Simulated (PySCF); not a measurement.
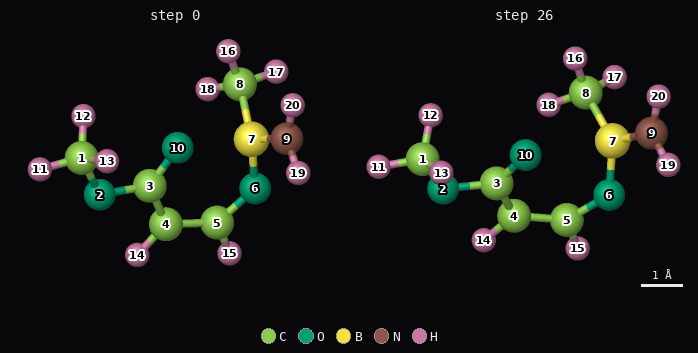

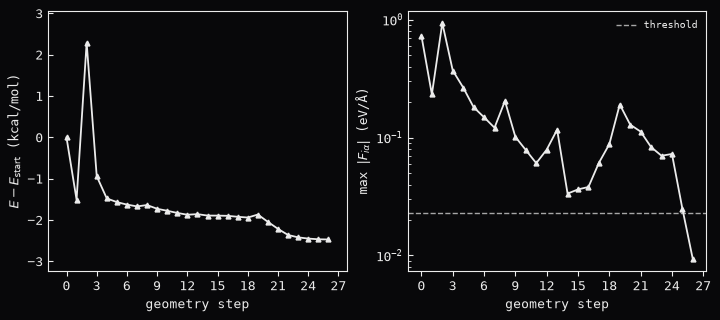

First and last geometry of a relaxation of C₅H₁₀BNO₃, with the history of the run. The picture is a ball-and-stick view, seen at a tilt.

The start comes from GFN2-xTB.

All numbers below come from PBE0-D3(BJ)/def2-SVP geometry optimisation, gas phase in PySCF. 

Read the history and describe the run.

Answer. It converged. H19 moves most after the best rigid fit: 0.56 Å. By element the largest moves are H 0.56 Å, O 0.42 Å, N 0.42 Å, B 0.30 Å, C 0.22 Å. Some distances before and after: B7–O10 2.010 → 2.481 Å, O6–B7 1.449 → 1.420 Å, C3–C4 1.430 → 1.456 Å, B7–C8 1.602 → 1.575 Å. Among the angles between lasting bonds that change: O6–B7–C8 116.1° → 120.5°, C8–B7–N9 120.0° → 123.3°, C3–C4–C5 120.0° → 123.0°. Groups turn about O6–B7 by about 40°, C5–O6 by about 30°. Over 26 geometry steps the energy falls by 2.47 kcal/mol. The largest force component goes from 0.73 to 0.0093 eV/Å. The run took of the order of 9 core-minutes on a shared host.
